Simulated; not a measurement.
# GaH3O2: what the fields show

```yaml
atoms:
  - { symbol: Ga, position_ang: [0.0409, -0.1687, 0.1496] }
  - { symbol: H, position_ang: [-0.1290, 0.2190, 1.6433] }
  - { symbol: O, position_ang: [1.6652, -0.2932, -0.5761] }
  - { symbol: H, position_ang: [1.6527, -0.5446, -1.5095] }
  - { symbol: O, position_ang: [-1.2734, -0.5314, -1.0139] }
  - { symbol: H, position_ang: [-2.1663, -0.4797, -0.6499] }
```

The calculation used RKS B3LYP-D4/def2-SVP.

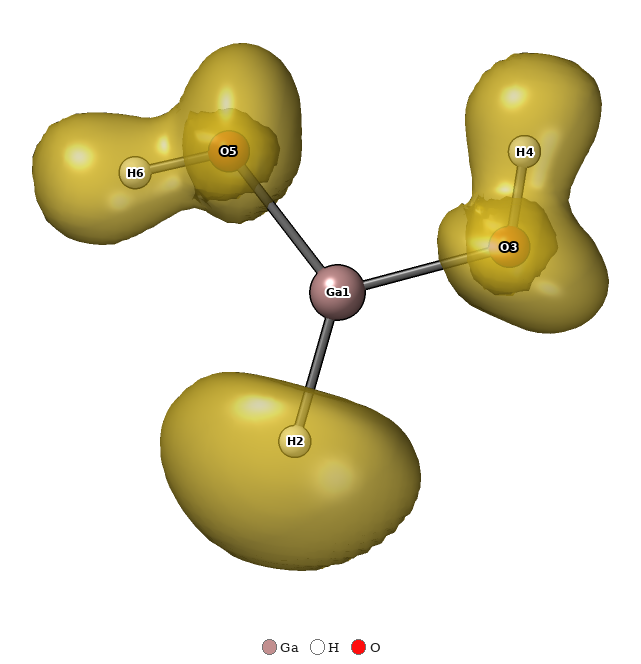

Figure 1. Isosurface of the electron localisation function at 0.75 (yellow), seen across its widest extent. Only the valence region is drawn (cores and ρ < 0.01 e/Å³ removed).

### Identify the bonds, lone pairs and shells in this picture.

At this value the surface marks out one region around a hydrogen nucleus and two joined regions spread over several atoms (H, O), in which their bonds and any lone pairs are merged.


Ga–O (1.78 Å): the ELF peaks at about 0.85 in the valence shell of O, 0.6 Å from its nucleus, and is about 0.25 at the midpoint. O–H (0.97 Å): the ELF climbs to about 1 towards the hydrogen, as it does in any bond to H; an ordinary covalent bond to hydrogen.

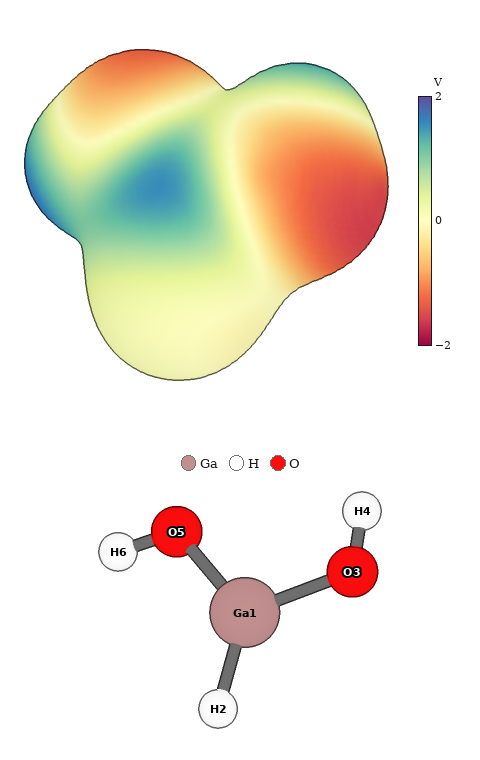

Figure 2. The molecular electrostatic potential painted on the density surface at 0.001 e/bohr³, seen at a tilt; red is negative and blue positive. The bare structure is drawn below in the same view.

### Which sites attract a positive test charge, and which a negative one?

A positive charge is drawn to the negative regions and a negative charge to the positive ones. The most negative region (about −1.6 V, or −37 kcal/mol for a unit charge) lies over O3, the most positive (about +1.8 V, or +42 kcal/mol for a unit charge) over H6. O3 is a likely acceptor of a hydrogen bond.

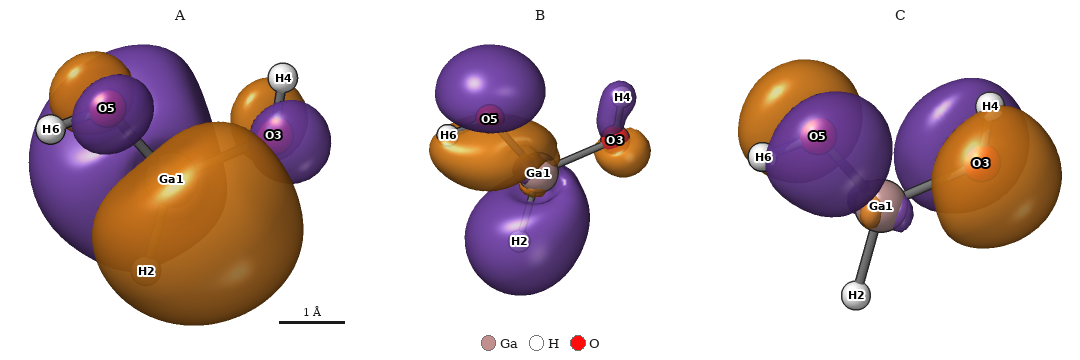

Figure 3. Three frontier orbitals at ±0.08 Å⁻³ᐟ² (orange and purple are the two phases), in no order.

### Order the three orbitals by energy and name them.

B is the HOMO−1 (−8.61 eV). It lies mainly on O5 (about 60 %), H2 (about 20 %) and Ga1 (about 20 %); it is symmetric in the molecular plane (an in-plane orbital: σ, lone-pair or in-plane π type). C is the HOMO (−8.05 eV). By Hirshfeld shares it lies mainly on O3 (about 50 %), O5 (about 35 %) and Ga1 (about 5 %); it changes sign across the molecular plane (π type). A is the LUMO (−0.61 eV). It lies mainly on Ga1 (about 75 %), O3 (about 10 %), O5 (about 10 %) and H2 (about 5 %); it changes sign across the molecular plane (π type).

### What is the HOMO–LUMO gap?

7.44 eV between the orbital energies.

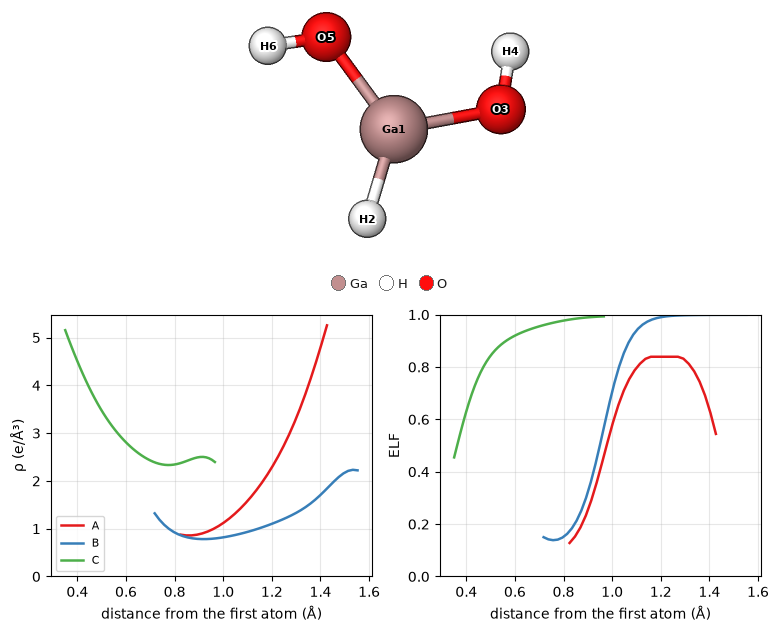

Figure 4. Electron density and electron localisation function along straight lines between neighbouring atoms. The curves leave out the atomic cores. The structure is drawn too.

### Which curve belongs to which contact (Ga–H, Ga–O and O–H)? The first atom named is at distance zero.

Curve A: Ga–O (1.78 Å): ρ is about 0.87 e/Å³ halfway; the ELF peaks at about 0.85 in the valence shell of O, 0.6 Å from its nucleus, and is about 0.25 at the midpoint. Curve B: Ga–H (1.55 Å): ρ is about 1 e/Å³ halfway; the ELF climbs to about 1 towards the hydrogen. Curve C: O–H (0.97 Å): ρ at the midpoint is about 3.6 e/Å³; the ELF climbs to about 1 towards the hydrogen; a covalent bond by its length.

Timing: the B3LYP-D4/def2-SVP relaxation behind this (6 atoms in its input) needed 19 s (wall time) on one thread of Arm Neoverse V1, with a peak memory of 0.15 GiB. The command was `dft run input.yaml --threads 1 --pin off --max-ram 2048MiB --backend cpu --events-out ev --progress --plain --runs-dir out`. The host was shared with other jobs. The program was a development build.
